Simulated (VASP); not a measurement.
# The band structure of NaNbO₃ (001), NaO below and NbO₂ above, 1 units, by element

NaNbO₃ (001), NaO below and NbO₂ above, 1 units as a slab 2 Å thick; a = 3.950 Å in the plane. Calculated in VASP with the PBE functional (a plane-wave cutoff of 400 eV and 8 × 8 × 1 k-points). The size of the dots shows how much of each state lies on each element, as shares of the weight projected on atoms.

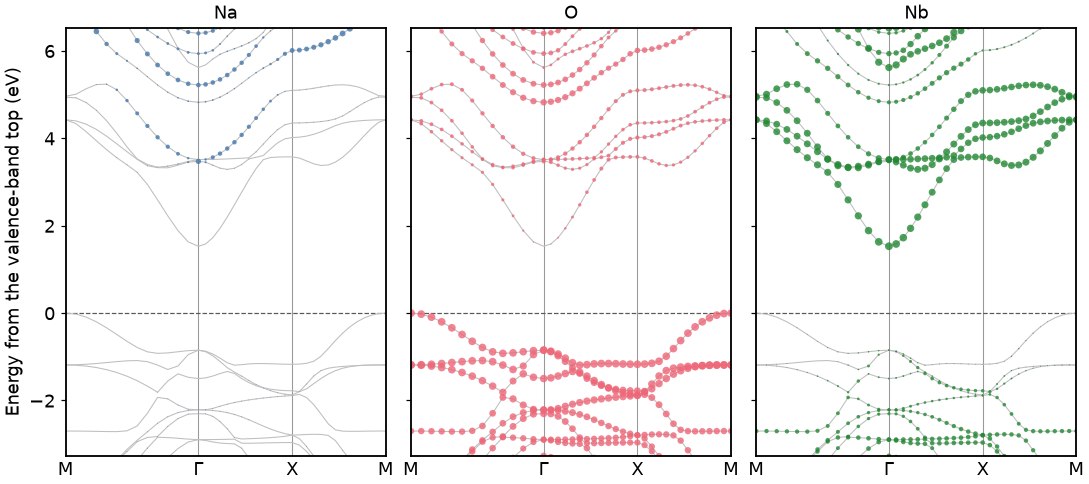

At the valence-band top, at M, nearly all of the weight lies on O. At the conduction-band bottom, at Γ, nearly all of the weight lies on Nb. Along this path the valence-band top lies at M and the conduction-band bottom at Γ. The gap between them is 1.53 eV and indirect; the smallest vertical gap is 2.38 eV, at Γ. Its gap isn't that of the bulk: the slab is thin and has surfaces.

Run time: 92 s on 2 MPI ranks of Intel Xeon Platinum 8259CL at 2.50GHz (Skylake/Cascade Lake), shared host (VASP, SCF, bands and DOS, PBE, NaNbO3, 5 atoms, k-mesh 8×8×1, cutoff 400 eV).
